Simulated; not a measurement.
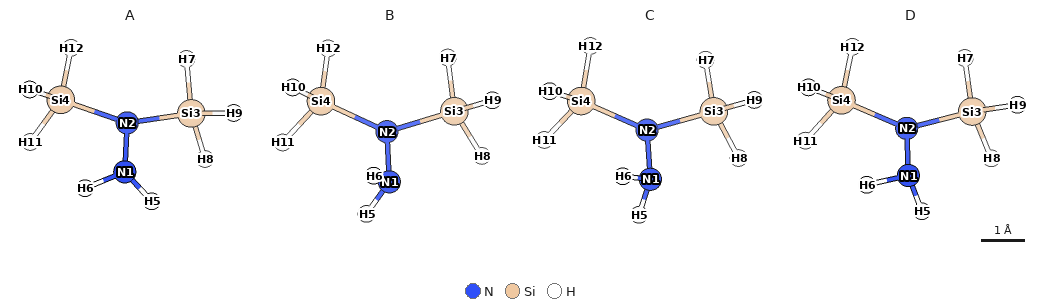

4 geometries from one relaxation of Si2N2H8, in shuffled order. A ball-and-stick model, seen at a tilt.

The run was meant to prepare an end point of a later path (inversion) calculation, from a guessed geometry; whether the relaxed structure still is that end point isn't judged here.

Computed with RKS LDA/def2-SVP. Settings: no spin polarisation; force threshold 0.015 eV/Å; at most 40 steps.

Q: Put them in the order of the run, from the start to the converged end.

A: A, D, C, B. They are steps 0, 3, 6, 13, at +58.6 kJ/mol, +28.0 kJ/mol, +3.96 kJ/mol relative to the last. The energy falls by 58.6 kJ/mol in 12 accepted moves (13 points after the start). Largest force component: 1.1 eV/Å at the start, 0.008 eV/Å at the end. The line search rejected the trial step at point 8 of the run, counted from 0. H5 moves most after the best rigid fit: 1.19 Å. By element the largest moves are H 1.19 Å, N 0.44 Å, Si 0.11 Å. Among the contacts that change: Si3–H7 1.457 → 1.509 Å, Si4–H12 1.457 → 1.504 Å, Si3–H8 1.465 → 1.508 Å, N1–N2 1.451 → 1.410 Å. Bond angles that change, for instance: N2–Si3–H9 104.6° → 111.4°, N2–Si4–H10 104.8° → 110.2°, N1–N2–Si4 113.1° → 118.1°. Among other motions, groups turn about N1–N2 by about 85°.

Time and hardware: the LDA/def2-SVP relaxation behind this (12 atoms in its input) needed 16 s (wall time) on 2 threads of Arm Neoverse V2, with a peak memory of 0.14 GiB. The command was `dft run input.yaml --threads 2 --pin off --max-ram 3072MiB --backend cpu --events-out ev --progress --plain --runs-dir out`. The host was shared, so the time is rough. The program was a development build.
